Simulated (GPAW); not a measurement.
# The band structure of PtSe₂

A single layer of PtSe₂ with a hexagonal cell, 2.6 Å from its lowest to its highest nuclei; a = 3.669 Å in the plane. These bands were taken from an LDA calculation by GPAW (a plane-wave cutoff of 450 eV). Dots are the computed points. Zero is the top of the valence band.

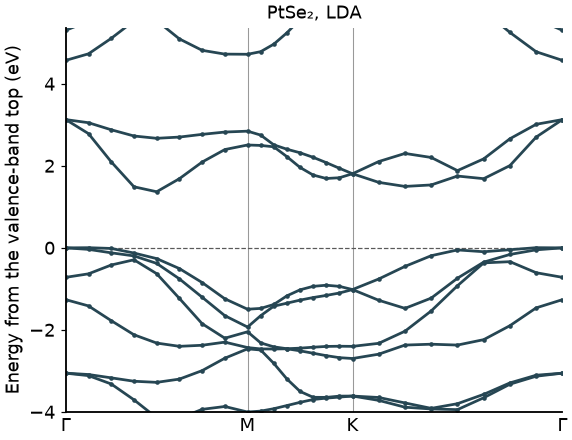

**Where on the path is the highest filled state?** Between Γ and K (about 13 % of the way from Γ).

**Where is the bottom of the conduction band?** Between Γ and M (about 50 % of the way from Γ).

**Is the gap on this path direct, and how large is it?** Indirect, 1.36 eV; the smallest vertical gap is 1.61 eV.

Gaps from LDA tend to fall short of measured ones, often by a third or more. Spin–orbit coupling is left out.

Wall times in the study that this comes from, which may hold more runs than are used here (GPAW, LDA, PtSe2, 3 atoms, cutoff 450 eV), all on 4 MPI ranks of Arm Neoverse V1, shared host:

| run | k-mesh | wall time |
| --- | --- | --- |
| SCF | 9×9×1 | 7.4 s |
| bands | – | 12 s |

Each time is that of one step. Some steps read the files of earlier runs, which need not all be listed here.
